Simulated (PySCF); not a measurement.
**Atomic calculation, with input and output: O⁻**

O⁻, configuration 1s2 2s2 2p5, multiplicity 2. Computed at this level: unrestricted PBE, aug-cc-pVQZ, non-relativistic, point nucleus (PySCF).

## The input
```python
from pyscf import gto, scf, dft, mp, cc
import basis_set_exchange as bse
mol = gto.M(atom="O 0 0 0", charge=-1, spin=1, symmetry="D2h",
            basis=gto.basis.parse(bse.get_basis("aug-cc-pVQZ", elements=["O"], fmt="nwchem")))
mf = dft.UKS(mol, xc="PBE")
mf.irrep_nelec = {'Ag': (2, 2), 'B1u': (1, 1), 'B2u': (1, 1), 'B3u': (1, 0)}
mf.kernel()
```

The script is an equivalent of what the driver set up; the driver started from orbitals of its own, so the log can be shorter than this script's would be, and it computed the properties (radii, ⟨L²⟩, response) afterwards. It held the occupations shell by shell, which the script's counts by irreducible representation don't always enforce.

Hardware: 1 CPU thread, shared host.

## Log (extracts)
```
damping factor = 0
level_shift factor = 0
DIIS = <class 'pyscf.scf.diis.CDIIS'>
diis_start_cycle = 1
diis_space = 10
diis_damp = 0
SCF conv_tol = 1e-09
SCF conv_tol_grad = None
number electrons alpha = 5  beta = 4
XC functionals = PBE
    J. P. Perdew, K. Burke, and M. Ernzerhof.,  Phys. Rev. Lett. 77, 3865 (1996)
    J. P. Perdew, K. Burke, and M. Ernzerhof.,  Phys. Rev. Lett. 78, 1396 (1997)
    J. P. Perdew, K. Burke, and M. Ernzerhof.,  Phys. Rev. Lett. 77, 3865 (1996)
    J. P. Perdew, K. Burke, and M. Ernzerhof.,  Phys. Rev. Lett. 78, 1396 (1997)
cycle= 1 E= -75.0646179150158  delta_E= -0.00051  |g|= 0.153  |ddm|= 0.477
cycle= 2 E= -74.9996260224329  delta_E= 0.065  |g|= 0.431  |ddm|= 0.693
cycle= 3 E= -75.0759949946939  delta_E= -0.0764  |g|= 0.0631  |ddm|= 0.431
cycle= 4 E= -75.0781019067577  delta_E= -0.00211  |g|= 0.00157  |ddm|= 0.0798
cycle= 5 E= -75.0781067745289  delta_E= -4.87e-06  |g|= 0.000304  |ddm|= 0.00773
cycle= 6 E= -75.0781068954779  delta_E= -1.21e-07  |g|= 5.32e-05  |ddm|= 0.00126
cycle= 7 E= -75.07810689684  delta_E= -1.36e-09  |g|= 1.94e-06  |ddm|= 7.14e-05
cycle= 8 E= -75.0781068968419  delta_E= -1.85e-12  |g|= 8.33e-08  |ddm|= 2.58e-06
converged SCF energy = -75.0781068968419  <S^2> = 0.75630055  2S+1 = 2.0062907
```

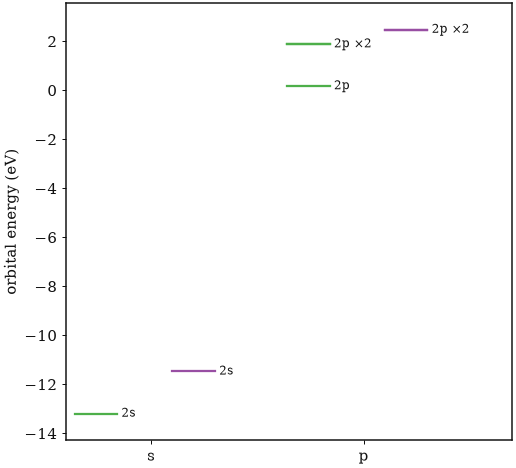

Orbital energies of the mean field, from the top down to −13.2 eV, by angular momentum, α spin at the left of each column and β at the right; ×n counts the orbitals under one label. The highest filled orbital is 2p β at 2.47 eV, the lowest empty one p β at 3.29 eV. A filled level above zero isn't a property of the atom (see the remarks).

## Results in brief

- outcome: converged; a filled orbital lies above zero
- total energy: −75.078107 hartree
- kinetic energy: 74.843051 hartree
- ⟨S²⟩: 0.756
- ⟨L²⟩: 2.03
- SCF iterations: 8
- CPU time: 0.55 s (integrals apart)

## Notes

The highest filled orbital (2p, 2.47 eV) lies above zero. That is common for anions, where the functional's self-interaction leaves the outer electrons unbound; only the finite basis holds them, so such levels depend on it.
